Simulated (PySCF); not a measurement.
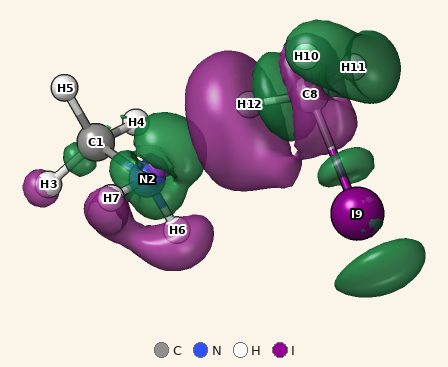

C$_{2}$H$_{8}$IN, SMILES `CN.CI`. Density of the complex less the densities of the two fragments at the same geometry, ±0.003 e/Å³ (green: gain, purple: loss). Fragment A: H5CN (atoms 1–7); fragment B: H3CI.

Computed with PySCF, TPSS/def2-TZVP, geometry: GFN2-xTB. Core potentials replace the inner electrons of I; spin–orbit coupling isn't included. GFN2-xTB bond lengths at metals and heavier atoms can be off by up to 0.1 Å and shapes distorted, which carries into these values.

Input script:

```python
import numpy as np
from pyscf import gto, scf, dft
from pyscf.scf import atom_ks, atom_hf
from scipy.linalg import block_diag
from pyscf.dispersion import dftd3

def solve(mol, dm0=None, hcore=None):
    mf = (dft.UKS if mol.spin else dft.RKS)(mol, xc='tpss')
    mf.grids.level = 3
    mf = mf.density_fit(auxbasis='def2-universal-jkfit')
    mf.conv_tol, mf.max_cycle = 1e-8, 80
    if hcore is not None:
        mf.get_hcore = lambda *args: hcore
    mf.kernel(dm0)
    if not mf.converged:
        mf = mf.newton().run(mf.mo_coeff, mf.mo_occ, max_cycle=30)
    assert mf.converged, 'SCF not converged'
    return mf

mol = gto.M(atom='''
C     -3.99995    -0.04962    -0.18459
N     -2.65724    -0.41907     0.23552
H     -4.70828    -0.88784    -0.21385
H     -3.94476     0.38869    -1.18080
H     -4.38569     0.70306     0.50274
H     -2.27835    -1.12324    -0.39096
H     -2.68249    -0.82928     1.16419
C     -0.13479     1.51477     0.06125
I      1.17772    -0.17787    -0.01905
H      0.14299     2.11260     0.91973
H     -0.00760     2.07828    -0.85411
H     -1.14559     1.12758     0.15408
''', basis='def2-tzvp', ecp={'I': 'def2-tzvp'}, charge=0, spin=0, verbose=4)
mol_a = gto.M(atom='''
C     -3.99995    -0.04962    -0.18459
N     -2.65724    -0.41907     0.23552
H     -4.70828    -0.88784    -0.21385
H     -3.94476     0.38869    -1.18080
H     -4.38569     0.70306     0.50274
H     -2.27835    -1.12324    -0.39096
H     -2.68249    -0.82928     1.16419
ghost-C     -0.13479     1.51477     0.06125
ghost-I      1.17772    -0.17787    -0.01905
ghost-H      0.14299     2.11260     0.91973
ghost-H     -0.00760     2.07828    -0.85411
ghost-H     -1.14559     1.12758     0.15408
''', basis='def2-tzvp', charge=0, spin=0, verbose=4)
mol_b = gto.M(atom='''
ghost-C     -3.99995    -0.04962    -0.18459
ghost-N     -2.65724    -0.41907     0.23552
ghost-H     -4.70828    -0.88784    -0.21385
ghost-H     -3.94476     0.38869    -1.18080
ghost-H     -4.38569     0.70306     0.50274
ghost-H     -2.27835    -1.12324    -0.39096
ghost-H     -2.68249    -0.82928     1.16419
C     -0.13479     1.51477     0.06125
I      1.17772    -0.17787    -0.01905
H      0.14299     2.11260     0.91973
H     -0.00760     2.07828    -0.85411
H     -1.14559     1.12758     0.15408
''', basis='def2-tzvp', ecp={'I': 'def2-tzvp'}, charge=0, spin=0, verbose=4)
ab, a, b = solve(mol), solve(mol_a), solve(mol_b)
e_int = ab.e_tot - a.e_tot - b.e_tot
print('counterpoise-corrected interaction energy / kcal/mol', e_int * 627.5095)
def disp(atoms, charge):
    m = gto.M(atom=atoms, charge=charge, basis='sto-3g', spin=None, unit='Bohr', verbose=0)
    return dftd3.DFTD3Dispersion(m, xc='tpss', version='d3bj').get_dispersion()['energy']
e_disp = disp(mol._atom, mol.charge) - disp(mol._atom[:7], mol_a.charge) - disp(mol._atom[7:], mol_b.charge)
print('D3(BJ) part / kcal/mol', e_disp * 627.5095)
# spherically averaged free atoms, for the promolecule
atom_ks.AtomSphAverageRKS.init_guess_by_vsap = lambda self, mol=None: self.init_guess_by_minao(mol)  # core potentials
atm = atom_ks.get_atm_nrks(mol, xc='tpss')
pro = block_diag(*[(atm[a[0]][2] * atm[a[0]][3]) @ atm[a[0]][2].T for a in mol._atom])
np.savez('result.npz', e_int=e_int, e_disp=e_disp, dm_a=a.make_rdm1(), dm_b=b.make_rdm1(), c=ab.mo_coeff, occ=ab.mo_occ, eps=ab.mo_energy, pro=pro, d=[f.dip_moment(verbose=0) for f in (ab, a, b)])
```

Command:

```sh
OMP_NUM_THREADS=1 python input.py
```

The run took 3.7 min on 1 thread of Arm Neoverse V2, on a shared host, peak memory 0.76 GiB.

Partitions, critical points and surface values were worked out afterwards from this run's density.

Question: Which way does charge flow?

Answer: Hirshfeld charges show 0.015 e passing from A to B. By Hirshfeld charges, electrons gather most on I9 (−0.025 e) and leave H12 most (+0.027 e); 0.10 e is displaced in all, which induces a dipole of 0.74 D.

Question: What is the interaction energy, and which contacts carry it?

Answer: The counterpoise-corrected interaction energy of the frozen fragments is −1.3 kcal/mol without dispersion correction and −3.1 kcal/mol with D3(BJ). The pair geometry is semi-empirical, not a minimum at this level. Contacts: N2···H12, weak C–H hydrogen bond, 2.16 Å, ρ = 0.022 a.u. The pose is a local one from a semi-empirical search, not shown to be the most stable.
